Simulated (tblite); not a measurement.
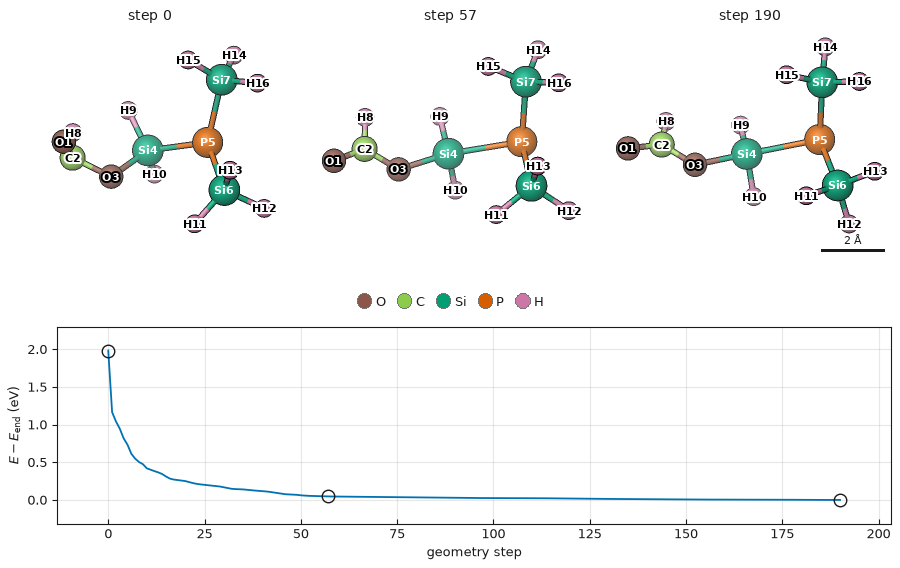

Frames of a relaxation of CH₉O₂PSi₃ (charge −1, multiplicity 2), marked on the history of the run. The picture is a ball-and-stick view, seen at a tilt.

The calculation used tblite 0.8.0, GFN2-xTB geometry optimisation, gas phase. 

Question: What happens along the run?

Answer: Over 190 geometry steps the energy falls by 1.981 eV. H13 moves most after the best rigid fit: 1.65 Å. By element the largest moves are H 1.65 Å, O 1.54 Å, C 0.61 Å, Si 0.51 Å, P 0.49 Å. Near-neighbour distances that change, for instance: Si4–P5 2.170 → 2.394 Å, O1–C2 1.400 → 1.216 Å, C2–O3 1.382 → 1.282 Å, O3–Si4 1.706 → 1.740 Å. Among the angles between lasting bonds that change: O3–Si4–P5 115.4° → 163.0°, P5–Si4–H9 113.6° → 94.3°, O1–C2–O3 107.6° → 126.3°. Among other motions, groups turn about O3–Si4 by about 25°. The run took 1.9 s on 1 thread of Arm Neoverse V1, on a shared host. From step 0 to 57: O1 moves most (1.29 Å), energy −1.935 eV. From step 57 to 190: H13 moves most (1.38 Å), energy −0.047 eV.

```csv
step,"E − E(0), eV"
0,0.0000
1,-0.8167
2,-0.9397
3,-1.0368
4,-1.1644
5,-1.2489
6,-1.3690
7,-1.4340
8,-1.4782
9,-1.5072
10,-1.5616
19,-1.7226
29,-1.8032
38,-1.8563
48,-1.9114
57,-1.9346
67,-1.9408
76,-1.9459
86,-1.9502
95,-1.9557
105,-1.9570
114,-1.9594
124,-1.9651
133,-1.9689
143,-1.9725
152,-1.9756
162,-1.9769
171,-1.9777
181,-1.9804
190,-1.9813
```
